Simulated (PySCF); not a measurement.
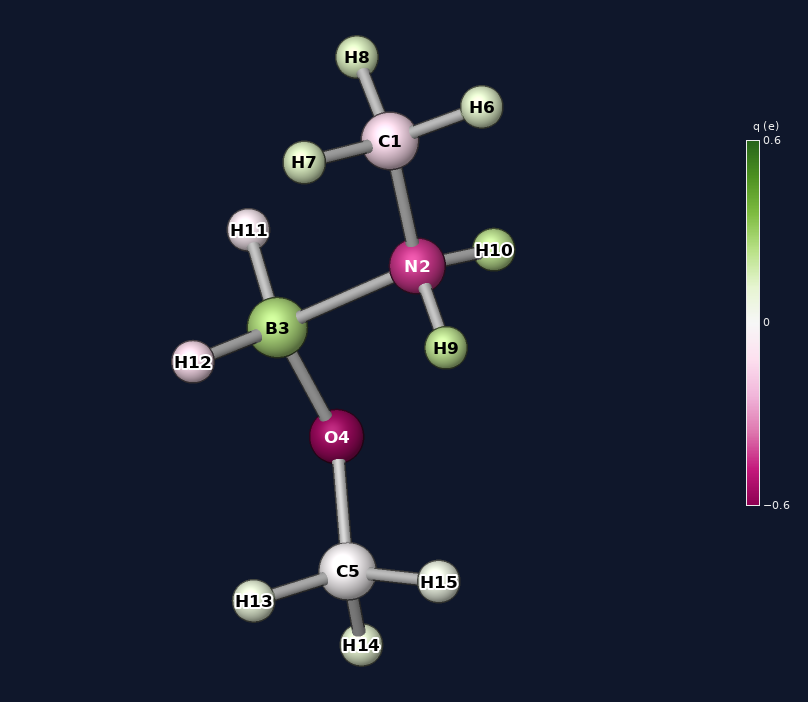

Atoms are coloured by their Mulliken charges. The geometry was computed by an optimisation with GFN2-xTB. No frequency run is at hand to confirm it as a minimum. Method: PBE0/pcSseg-1, gas phase (PySCF 2.14.0).

Give the Mulliken charges atom by atom.

```
atom  value (e)
  C1      −0.13
  N2      −0.44
  B3       0.26
  O4      −0.57
  C5      −0.02
  H6       0.12
  H7       0.14
  H8       0.14
  H9       0.22
 H10       0.22
 H11      −0.07
 H12      −0.12
 H13       0.09
 H14       0.11
 H15       0.05
```

Mulliken values depend strongly on the basis set and can even reverse the polarity of a bond. The geometry is semi-empirical. Around B such bond lengths and angles can be off by a tenth of an ångström or more and by several degrees, and values that hang on the shape move with them.

Run time: the PBE0/pcSseg-1 NMR shielding run behind this (15 atoms in its input) needed 18 s on one thread of Intel Xeon Platinum 8488C, with a peak memory of 0.66 GiB. The host was shared with other jobs.
